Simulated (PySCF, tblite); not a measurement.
# C2H7N: protonation, NMR shifts, part 2 of 2

tblite 0.8.0 and PySCF 2.14.0. Atoms count from 0.

## (10) Harmonic vibrations (C₂H₈N+): PBE0-D3(BJ)/def2-SVP

Job settings and geometry (Å):

```
{"job": {"xc": "PBE0", "basis": "def2-SVP", "d3": "d3bj", "grid": 2, "kind": "hessian"}, "charge": 1, "multiplicity": 1}
C      1.246252     0.169672     0.108735
N     -0.015542     0.193070    -0.680883
C     -1.251453    -0.033178     0.116776
H      1.344238    -0.812078     0.588219
H      1.198179     0.954716     0.873394
H      2.095880     0.348172    -0.562069
H      0.039495    -0.512946    -1.426315
H     -1.182076    -1.013348     0.604393
H     -2.122083    -0.004542    -0.550193
H     -1.331322     0.755455     0.875085
H     -0.090152     1.093320    -1.171903
```

The log of the run:

```text
coarse grid: 8200 points
cycle   1  E = -135.2369554192  dE =  3.238e-01  |g| = 2.788e-01  |ddm| = 2.863e+00
cycle   2  E = -135.2362439883  dE =  7.114e-04  |g| = 3.246e-01  |ddm| = 5.648e-01
cycle   3  E = -135.2581700213  dE = -2.193e-02  |g| = 3.227e-02  |ddm| = 2.237e-01
cycle   4  E = -135.2583812705  dE = -2.112e-04  |g| = 6.265e-03  |ddm| = 3.001e-02
cycle   5  E = -135.2583894564  dE = -8.186e-06  |g| = 2.594e-03  |ddm| = 7.330e-03
final grid: 76384 points
cycle   6  E = -135.2720191637  dE = -2.141e-05  |g| = 3.960e-03  |ddm| = 1.243e-02
cycle   7  E = -135.2720190146  dE =  1.490e-07  |g| = 4.111e-03  |ddm| = 6.473e-03
cycle   8  E = -135.2720231140  dE = -4.099e-06  |g| = 3.795e-04  |ddm| = 3.338e-03
cycle   9  E = -135.2720231405  dE = -2.652e-08  |g| = 1.421e-04  |ddm| = 3.315e-04
cycle  10  E = -135.2720231446  dE = -4.074e-09  |g| = 1.970e-05  |ddm| = 1.010e-04
cycle  11  E = -135.2720231447  dE = -8.680e-11  |g| = 2.132e-06  |ddm| = 1.724e-05
converged SCF energy = -135.2720231447

mode    cm-1
  1     211.3
  2     276.4
  3     391.0
  4     821.8
  5     898.1
  6    1024.6
  7    1031.0
  8    1090.6
  9    1241.8
 10    1265.6
 11    1378.6
 12    1418.2
 13    1429.9
 14    1457.8
 15    1469.3
 16    1477.7
 17    1482.5
 18    1484.1
 19    1636.5
 20    3097.3
 21    3097.7
 22    3223.1
 23    3223.4
 24    3224.2
 25    3224.7
 26    3452.8
 27    3501.6
ZPE 284.302  H(298)-E 298.444  G(298)-E 218.633 kJ/mol  S 267.69 J/(mol K)
```

Run time: 64 s. Hardware: 1 thread of Arm Neoverse V1, shared host; peak memory 1.3 GiB.

Zero-point energy 284.30 kJ/mol (xTB gave 271.98).

## (11) Single point (C₂H₈N+): wB97X-D3(BJ)/def2-TZVP

Geometry: PBE0-D3(BJ)/def2-SVP.

Settings changed since step 10:

```diff
@@ -1,2 +1,2 @@
-{"job": {"xc": "PBE0", "basis": "def2-SVP", "d3": "d3bj", "grid": 2, "kind": "hessian"}, "charge": 1, "multiplicity": 1}
+{"job": {"kind": "sp", "xc": "wB97X", "basis": "def2-TZVP", "d3": "d3bj", "grid": 2}, "charge": 1, "multiplicity": 1}
 C      1.246252     0.169672     0.108735
```

The log of the run:

```text
coarse grid: 8200 points
cycle   1  E = -135.6225992767  dE =  4.901e-01  |g| = 3.756e-01  |ddm| = 1.972e+00
cycle   2  E = -135.6452572640  dE = -2.266e-02  |g| = 3.187e-01  |ddm| = 4.340e-01
cycle   3  E = -135.6643755155  dE = -1.912e-02  |g| = 3.411e-02  |ddm| = 1.478e-01
cycle   4  E = -135.6646227669  dE = -2.473e-04  |g| = 1.119e-02  |ddm| = 4.718e-02
cycle   5  E = -135.6646513817  dE = -2.861e-05  |g| = 2.816e-03  |ddm| = 1.125e-02
cycle   6  E = -135.6646532885  dE = -1.907e-06  |g| = 4.271e-04  |ddm| = 3.979e-03
final grid: 76384 points
cycle   7  E = -135.6522044327  dE = -3.675e-05  |g| = 2.543e-03  |ddm| = 1.789e-02
cycle   8  E = -135.6522055546  dE = -1.122e-06  |g| = 1.423e-03  |ddm| = 2.225e-03
cycle   9  E = -135.6522059917  dE = -4.372e-07  |g| = 1.954e-04  |ddm| = 8.586e-04
cycle  10  E = -135.6522060046  dE = -1.291e-08  |g| = 5.748e-05  |ddm| = 2.223e-04
cycle  11  E = -135.6522060054  dE = -7.462e-10  |g| = 2.292e-05  |ddm| = 5.145e-05
converged SCF energy = -135.6522060054
```

Wall time 3.7 s (1 thread of Arm Neoverse V1, shared host); peak memory 0.55 GiB.

## (12) Single point (C2H7N): wB97X-D3(BJ)/def2-TZVP in benzonitrile

Geometry: PBE0-D3(BJ)/def2-SVP.

Job settings and geometry (Å):

```
{"job": {"kind": "sp", "xc": "wB97X", "basis": "def2-TZVP", "d3": "d3bj", "grid": 2, "solvent": "benzonitrile"}, "charge": 0, "multiplicity": 1}
C      1.199053     0.151691     0.106741
N     -0.009041     0.193407    -0.675220
C     -1.205032    -0.051816     0.087351
H      1.355918    -0.796235     0.670135
H      1.192052     0.966914     0.849943
H      2.076434     0.310256    -0.538579
H      0.052649    -0.461287    -1.450103
H     -1.207177    -1.010907     0.653672
H     -2.084838    -0.048642    -0.573992
H     -1.351556     0.755066     0.825170
```

The log of the run:

```text
final grid: 71016 points
cycle   1  E = -135.2862471048  dE = -4.410e-04  |g| = 1.192e-02  |ddm| = 8.855e-02
cycle   2  E = -135.2862926658  dE = -4.556e-05  |g| = 8.272e-03  |ddm| = 2.589e-02
cycle   3  E = -135.2863081352  dE = -1.547e-05  |g| = 2.257e-03  |ddm| = 7.125e-03
cycle   4  E = -135.2863111469  dE = -3.012e-06  |g| = 6.752e-04  |ddm| = 6.029e-03
cycle   5  E = -135.2863114720  dE = -3.251e-07  |g| = 1.919e-04  |ddm| = 2.340e-03
cycle   6  E = -135.2863114910  dE = -1.903e-08  |g| = 6.326e-05  |ddm| = 5.359e-04
cycle   7  E = -135.2863114952  dE = -4.153e-09  |g| = 9.626e-06  |ddm| = 4.170e-04
converged SCF energy = -135.2863114952
```

Run time: 3.4 s. Hardware: 1 thread of Arm Neoverse V1, shared host; peak memory 0.6 GiB.

## (13) Single point (C2H8N+): wB97X-D3(BJ)/def2-TZVP in benzonitrile

Geometry: PBE0-D3(BJ)/def2-SVP.

Job settings and geometry (Å):

```
{"job": {"kind": "sp", "xc": "wB97X", "basis": "def2-TZVP", "d3": "d3bj", "grid": 2, "solvent": "benzonitrile"}, "charge": 1, "multiplicity": 1}
C      1.246252     0.169672     0.108735
N     -0.015542     0.193070    -0.680883
C     -1.251453    -0.033178     0.116776
H      1.344238    -0.812078     0.588219
H      1.198179     0.954716     0.873394
H      2.095880     0.348172    -0.562069
H      0.039495    -0.512946    -1.426315
H     -1.182076    -1.013348     0.604393
H     -2.122083    -0.004542    -0.550193
H     -1.331322     0.755455     0.875085
H     -0.090152     1.093320    -1.171903
```

The log of the run:

```text
final grid: 76384 points
cycle   1  E = -135.7560860394  dE = -1.194e-03  |g| = 1.643e-02  |ddm| = 1.170e-01
cycle   2  E = -135.7561616359  dE = -7.560e-05  |g| = 1.178e-02  |ddm| = 3.121e-02
cycle   3  E = -135.7561892827  dE = -2.765e-05  |g| = 2.618e-03  |ddm| = 7.399e-03
cycle   4  E = -135.7561923116  dE = -3.029e-06  |g| = 5.239e-04  |ddm| = 5.912e-03
cycle   5  E = -135.7561924204  dE = -1.088e-07  |g| = 1.784e-04  |ddm| = 1.083e-03
cycle   6  E = -135.7561924290  dE = -8.686e-09  |g| = 2.469e-05  |ddm| = 1.605e-04
converged SCF energy = -135.7561924290
```

It took 3.9 s on 1 thread of Arm Neoverse V1, shared host; peak memory 0.62 GiB.

## (14) Single point (C2H7N): wB97X-D3(BJ)/def2-TZVP in acetone

Geometry: PBE0-D3(BJ)/def2-SVP.

Job settings and geometry (Å):

```
{"job": {"kind": "sp", "xc": "wB97X", "basis": "def2-TZVP", "d3": "d3bj", "grid": 2, "solvent": "acetone"}, "charge": 0, "multiplicity": 1}
C      1.199053     0.151691     0.106741
N     -0.009041     0.193407    -0.675220
C     -1.205032    -0.051816     0.087351
H      1.355918    -0.796235     0.670135
H      1.192052     0.966914     0.849943
H      2.076434     0.310256    -0.538579
H      0.052649    -0.461287    -1.450103
H     -1.207177    -1.010907     0.653672
H     -2.084838    -0.048642    -0.573992
H     -1.351556     0.755066     0.825170
```

The log of the run:

```text
final grid: 71016 points
cycle   1  E = -135.2861663134  dE = -4.258e-04  |g| = 1.174e-02  |ddm| = 8.711e-02
cycle   2  E = -135.2862100189  dE = -4.371e-05  |g| = 8.160e-03  |ddm| = 2.528e-02
cycle   3  E = -135.2862250143  dE = -1.500e-05  |g| = 2.207e-03  |ddm| = 6.981e-03
cycle   4  E = -135.2862278804  dE = -2.866e-06  |g| = 6.631e-04  |ddm| = 5.853e-03
cycle   5  E = -135.2862281948  dE = -3.145e-07  |g| = 1.882e-04  |ddm| = 2.301e-03
cycle   6  E = -135.2862282132  dE = -1.836e-08  |g| = 6.226e-05  |ddm| = 5.264e-04
cycle   7  E = -135.2862282172  dE = -4.030e-09  |g| = 9.480e-06  |ddm| = 4.103e-04
converged SCF energy = -135.2862282172
```

Wall time 3.5 s (1 thread of Arm Neoverse V1, shared host); peak memory 0.6 GiB.

## (15) Single point (C₂H₈N+): wB97X-D3(BJ)/def2-TZVP in acetone

Geometry: PBE0-D3(BJ)/def2-SVP.

Job settings and geometry (Å):

```
{"job": {"kind": "sp", "xc": "wB97X", "basis": "def2-TZVP", "d3": "d3bj", "grid": 2, "solvent": "acetone"}, "charge": 1, "multiplicity": 1}
C      1.246252     0.169672     0.108735
N     -0.015542     0.193070    -0.680883
C     -1.251453    -0.033178     0.116776
H      1.344238    -0.812078     0.588219
H      1.198179     0.954716     0.873394
H      2.095880     0.348172    -0.562069
H      0.039495    -0.512946    -1.426315
H     -1.182076    -1.013348     0.604393
H     -2.122083    -0.004542    -0.550193
H     -1.331322     0.755455     0.875085
H     -0.090152     1.093320    -1.171903
```

The log of the run:

```text
final grid: 76384 points
cycle   1  E = -135.7550024735  dE = -1.159e-03  |g| = 1.618e-02  |ddm| = 1.156e-01
cycle   2  E = -135.7550751725  dE = -7.270e-05  |g| = 1.163e-02  |ddm| = 3.068e-02
cycle   3  E = -135.7551020671  dE = -2.689e-05  |g| = 2.560e-03  |ddm| = 7.271e-03
cycle   4  E = -135.7551049542  dE = -2.887e-06  |g| = 5.161e-04  |ddm| = 5.775e-03
cycle   5  E = -135.7551050597  dE = -1.055e-07  |g| = 1.755e-04  |ddm| = 1.070e-03
cycle   6  E = -135.7551050681  dE = -8.414e-09  |g| = 2.433e-05  |ddm| = 1.578e-04
converged SCF energy = -135.7551050681
```

Wall time 3.8 s (1 thread of Arm Neoverse V1, shared host); peak memory 0.62 GiB.

## (16) Protonation: wB97X-D3(BJ)/def2-TZVP

This step combines the energies above: geometries from PBE0-D3(BJ)/def2-SVP, zero-point and thermal terms from PBE0-D3(BJ)/def2-SVP.

Job settings and geometry (Å):

```
{"job": {"kind": "pa", "geom": {"xc": "PBE0", "basis": "def2-SVP", "d3": "d3bj", "grid": 1}, "hess": 1, "level": {"xc": "wB97X", "basis": "def2-TZVP", "d3": "d3bj", "solvents": ["benzonitrile", "acetone"]}}, "charge": 0, "multiplicity": 1}
C      1.199053     0.151691     0.106741
N     -0.009041     0.193407    -0.675220
C     -1.205032    -0.051816     0.087351
H      1.355918    -0.796235     0.670135
H      1.192052     0.966914     0.849943
H      2.076434     0.310256    -0.538579
H      0.052649    -0.461287    -1.450103
H     -1.207177    -1.010907     0.653672
H     -2.084838    -0.048642    -0.573992
H     -1.351556     0.755066     0.825170
```

Output (the driver's rows laid out field by field):

```text
protonation site by site, wB97X-D3(BJ)/def2-TZVP // PBE0-D3(BJ)/def2-SVP

row 1
  formula                 C2H8N
  charge                  1
  multiplicity            1
  smiles                  C[NH2+]C
  kept                    yes
  pieces                  1
  point_group             C2v
  atom                    1
  element                 N
  electronic              972.91
  enthalpy                937.78
  free_energy             904.27
  solution                benzonitrile 1165.04, acetone 1162.4
  share_gas               1.0
  share_solution          benzonitrile 1.0, acetone 1.0
```

Wall time 2.5 min (1 thread of Arm Neoverse V1, shared host); peak memory 0.62 GiB.

Energy given off on adding a proton (kJ/mol, gas phase, 298 K for the thermal columns):

| site | product | electronic | enthalpy | free energy |
| --- | --- | --- | --- | --- |
| N1 | C[NH2+]C | 972.9 | 937.8 | 904.3 |

Free energies in a continuum (kJ/mol, same sign; the bare proton is left unsolvated, so these are no solution acidities or basicities): acetone: N1 1162.4; benzonitrile: N1 1165.0.

## (17) NMR shifts: GIAO PBE0/pcSseg-1

Settings changed since step 16:

```diff
@@ -1,2 +1,2 @@
-{"job": {"kind": "pa", "geom": {"xc": "PBE0", "basis": "def2-SVP", "d3": "d3bj", "grid": 1}, "hess": 1, "level": {"xc": "wB97X", "basis": "def2-TZVP", "d3": "d3bj", "solvents": ["benzonitrile", "acetone"]}}, "charge": 0, "multiplicity": 1}
+{"job": {"kind": "nmr", "xc": "PBE0", "basis": "pcSseg-1", "pop": false}, "charge": 0, "multiplicity": 1}
 C      1.199053     0.151691     0.106741
```

With the program's defaults for keys left out, this is: GIAO PBE0/pcSseg-1 NMR shielding, non-relativistic, gas phase.

The log of the run:

```text
coarse grid: 7576 points
cycle   1  E = -134.9389128043  dE =  8.356e-02  |g| = 3.032e-01  |ddm| = 2.471e+00
cycle   2  E = -134.9333622484  dE =  5.551e-03  |g| = 3.532e-01  |ddm| = 6.166e-01
cycle   3  E = -134.9626916985  dE = -2.933e-02  |g| = 3.933e-02  |ddm| = 3.282e-01
cycle   4  E = -134.9629402885  dE = -2.486e-04  |g| = 1.515e-02  |ddm| = 2.941e-02
cycle   5  E = -134.9629854240  dE = -4.514e-05  |g| = 3.493e-03  |ddm| = 1.050e-02
cycle   6  E = -134.9629880200  dE = -2.596e-06  |g| = 3.326e-04  |ddm| = 2.615e-03
final grid: 71016 points
cycle   7  E = -134.9783368100  dE = -1.387e-05  |g| = 6.547e-03  |ddm| = 1.402e-02
cycle   8  E = -134.9783331390  dE =  3.671e-06  |g| = 7.674e-03  |ddm| = 1.123e-02
cycle   9  E = -134.9783475560  dE = -1.442e-05  |g| = 5.282e-04  |ddm| = 6.173e-03
cycle  10  E = -134.9783476090  dE = -5.298e-08  |g| = 1.343e-04  |ddm| = 3.917e-04
cycle  11  E = -134.9783476124  dE = -3.450e-09  |g| = 1.625e-05  |ddm| = 8.598e-05
cycle  12  E = -134.9783476125  dE = -5.858e-11  |g| = 2.483e-06  |ddm| = 1.819e-05
converged SCF energy = -134.9783476125

GIAO shielding tensors (ppm)
atom      isotropic    diamagn.    paramagn.     s11        s22        s33       span
  0 C      144.606     245.317    -100.711    117.624    132.668    183.525     65.901
  1 N      236.844     317.547     -80.703    201.067    222.533    286.933     85.866
  2 C      144.613     245.312    -100.699    117.645    132.669    183.523     65.878
  3 H       29.121      29.506      -0.385     25.122     27.075     35.165     10.043
  4 H       29.100      29.431      -0.331     25.265     27.125     34.911      9.646
  5 H       28.610      28.700      -0.090     24.534     26.436     34.860     10.326
  6 H       31.950      32.683      -0.733     22.408     31.564     41.877     19.469
  7 H       29.124      29.511      -0.387     25.131     27.075     35.167     10.036
  8 H       28.611      28.709      -0.098     24.543     26.433     34.857     10.315
  9 H       29.095      29.427      -0.332     25.242     27.128     34.915      9.673
```

Run time: 3.1 s. Hardware: 1 thread of Arm Neoverse V1, shared host; peak memory 0.43 GiB.

Shifts follow as δ = σ(reference) − σ, with reference shieldings (ppm) from runs at the same level and on the same kind of geometry: 1H TMS 31.27, 13C TMS 184.4, 15N NH3 265.7. The references are single molecules in the gas phase, so shifts against H2O, NH3, PH3, H3PO4 or CFCl3 are not on the usual liquid scales and can be off by tens of ppm. Atoms listed in one row are averaged.

| atoms | environment | σ (ppm) | δ (ppm) | δ scaled to CDCl3 |
| --- | --- | --- | --- | --- |
| C0, C2 | methyl carbon bonded to N | 144.6 | 39.8 | 38.1 |
| H3, H4, H5, H7, H8, H9 | hydrogen on a methyl carbon bonded to N | 28.94 | 2.32 | 2.42 |
| H6 | hydrogen on an amine nitrogen | 31.95 | -0.68 | – |
| N1 | amine nitrogen | 236.8 | 28.8 | – |

The scaled column applies a straight-line fit of computed shieldings to shifts measured in CDCl3 (root-mean-square error 0.21 ppm for H, 2.0 ppm for C).

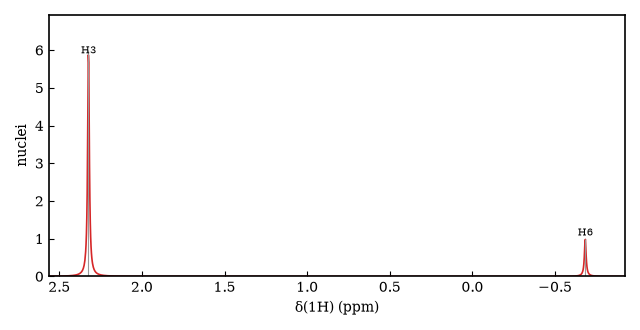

1H lines at the computed shifts, without couplings. Lines are broadened to a width of 0.01 ppm (Lorentzian).

## (18) NMR shifts (C2H8N+): GIAO PBE0/pcSseg-1

Job settings and geometry (Å):

```
{"job": {"kind": "nmr", "xc": "PBE0", "basis": "pcSseg-1", "pop": false}, "charge": 1, "multiplicity": 1}
C      1.246252     0.169672     0.108735
N     -0.015542     0.193070    -0.680883
C     -1.251453    -0.033178     0.116776
H      1.344238    -0.812078     0.588219
H      1.198179     0.954716     0.873394
H      2.095880     0.348172    -0.562069
H      0.039495    -0.512946    -1.426315
H     -1.182076    -1.013348     0.604393
H     -2.122083    -0.004542    -0.550193
H     -1.331322     0.755455     0.875085
H     -0.090152     1.093320    -1.171903
```

With the program's defaults for keys left out, this is: GIAO PBE0/pcSseg-1 NMR shielding, non-relativistic, gas phase.

The log of the run:

```text
coarse grid: 8200 points
cycle   1  E = -135.3090139177  dE =  3.439e-01  |g| = 2.841e-01  |ddm| = 2.493e+00
cycle   2  E = -135.3082400860  dE =  7.738e-04  |g| = 3.341e-01  |ddm| = 4.977e-01
cycle   3  E = -135.3303834158  dE = -2.214e-02  |g| = 3.445e-02  |ddm| = 1.851e-01
cycle   4  E = -135.3305993253  dE = -2.159e-04  |g| = 7.812e-03  |ddm| = 2.731e-02
cycle   5  E = -135.3306112146  dE = -1.189e-05  |g| = 3.241e-03  |ddm| = 7.227e-03
cycle   6  E = -135.3306137703  dE = -2.556e-06  |g| = 2.360e-04  |ddm| = 2.324e-03
final grid: 76384 points
cycle   7  E = -135.3446410068  dE = -2.174e-05  |g| = 6.852e-03  |ddm| = 1.531e-02
cycle   8  E = -135.3446396470  dE =  1.360e-06  |g| = 7.355e-03  |ddm| = 8.926e-03
cycle   9  E = -135.3446525277  dE = -1.288e-05  |g| = 5.240e-04  |ddm| = 4.651e-03
cycle  10  E = -135.3446525769  dE = -4.925e-08  |g| = 1.717e-04  |ddm| = 3.455e-04
cycle  11  E = -135.3446525825  dE = -5.560e-09  |g| = 1.934e-05  |ddm| = 8.836e-05
cycle  12  E = -135.3446525826  dE = -7.859e-11  |g| = 2.152e-06  |ddm| = 1.570e-05
converged SCF energy = -135.3446525826

GIAO shielding tensors (ppm)
atom      isotropic    diamagn.    paramagn.     s11        s22        s33       span
  0 C      145.190     248.568    -103.378    121.266    128.028    186.275     65.010
  1 N      210.860     320.734    -109.874    208.890    211.836    211.854      2.963
  2 C      145.245     248.578    -103.333    121.372    128.095    186.269     64.897
  3 H       28.065      28.882      -0.817     24.281     26.035     33.881      9.600
  4 H       28.067      28.731      -0.664     24.281     26.043     33.876      9.595
  5 H       27.793      27.368       0.425     23.478     25.185     34.715     11.237
  6 H       27.051      30.322      -3.270     19.913     23.946     37.295     17.382
  7 H       28.070      28.898      -0.827     24.282     26.051     33.879      9.597
  8 H       27.795      27.382       0.413     23.478     25.188     34.719     11.242
  9 H       28.065      28.730      -0.665     24.280     26.031     33.884      9.604
 10 H       27.053      29.938      -2.886     19.919     23.943     37.296     17.377
```

It took 3.7 s on 1 thread of Arm Neoverse V1, shared host; peak memory 0.46 GiB.

Shifts follow as δ = σ(reference) − σ, with reference shieldings (ppm) from runs at the same level and on the same kind of geometry: 1H TMS 31.27, 13C TMS 184.4, 15N NH3 265.7. The references are single molecules in the gas phase, so shifts against H2O, NH3, PH3, H3PO4 or CFCl3 are not on the usual liquid scales and can be off by tens of ppm. Atoms listed in one row are averaged.

| atoms | environment | σ (ppm) | δ (ppm) |
| --- | --- | --- | --- |
| C0, C2 | carbon bonded to N, 3 H | 145.2 | 39.2 |
| H6, H10 | hydrogen on a nitrogen bonded to 2 C | 27.05 | 4.21 |
| H3, H4, H5, H7, H8, H9 | hydrogen on a carbon bonded to N | 27.98 | 3.29 |
| N1 | nitrogen bonded to 2 C, 2 H | 210.9 | 54.8 |

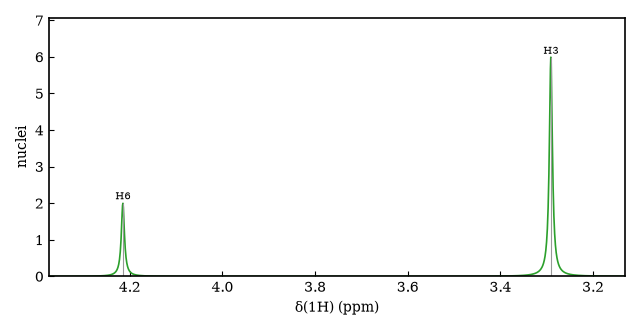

1H lines at the computed shifts, without couplings. Lines are broadened to a width of 0.01 ppm (Lorentzian).

## (19) Spectra of the species

Job settings and geometry (Å):

```
{"job": {"kind": "pa", "geom": {"xc": "PBE0", "basis": "def2-SVP", "d3": "d3bj", "grid": 1}, "hess": 1, "level": {"xc": "wB97X", "basis": "def2-TZVP", "d3": "d3bj", "solvents": ["benzonitrile", "acetone"]}, "spectra": true}, "charge": 0, "multiplicity": 1}
C      1.199053     0.151691     0.106741
N     -0.009041     0.193407    -0.675220
C     -1.205032    -0.051816     0.087351
H      1.355918    -0.796235     0.670135
H      1.192052     0.966914     0.849943
H      2.076434     0.310256    -0.538579
H      0.052649    -0.461287    -1.450103
H     -1.207177    -1.010907     0.653672
H     -2.084838    -0.048642    -0.573992
H     -1.351556     0.755066     0.825170
```

The log of the run:

```text
nmr CNC +0: GIAO PBE0/pcSseg-1 NMR shielding, non-relativistic, gas phase
nmr C[NH2+]C +1: GIAO PBE0/pcSseg-1 NMR shielding, non-relativistic, gas phase
```

It took 6.9 s on 1 thread of Arm Neoverse V1, shared host; peak memory 0.46 GiB.

This step only lists the spectra that were run on the species above.

## (20) Results

What follows sums up all 2 parts.

```
                                                               quantity                  value
                              strongest single infrared mode (GFN2-xTB)  2851 cm⁻¹, 186 km/mol
                                           zero-point energy (GFN2-xTB)          56.7 kcal/mol
                                                            point group                     Cs
                                   rotational constants (main isotopes)  35.18, 9.35, 8.28 GHz
                     proton affinity (−ΔH), N1 (wB97X-D3(BJ)/def2-TZVP)           937.8 kJ/mol
13C shifts against TMS (PBE0/pcSseg-1, means over atoms taken as alike)               39.8 ppm
 1H shifts against TMS (PBE0/pcSseg-1, means over atoms taken as alike)        2.32, -0.68 ppm
                                 15N shifts against NH3 (PBE0/pcSseg-1)               28.8 ppm
```

All 24 modes are real, so the xTB geometry is a minimum. The strongest single mode, at 2851 cm⁻¹, moves mainly H7 and H3. Unscaled tight-binding wavenumbers are off by several per cent, some by more. Its intensities can rank the bands wrongly. Relaxing lowered the energy by 0.027 eV in 3 steps; the close pair that moved most is C2–H9, from 1.090 to 1.103 Å (PBE0/def2-SVP). The proton affinity (−ΔH) at N1 is 937.8 kJ/mol at wB97X-D3(BJ)/def2-TZVP; zero-point and thermal terms move it by -35.1 kJ/mol from the electronic value. The most deshielded hydrogen is H3, H4, H5, H7, H8, H9 (mean) (hydrogen on a methyl carbon bonded to N), at 2.32 ppm: its carbon carries N, hence the downfield position. At PBE0/pcSseg-1: The widest tensor belongs to N1: span 86 ppm, with a paramagnetic part of -81 ppm.
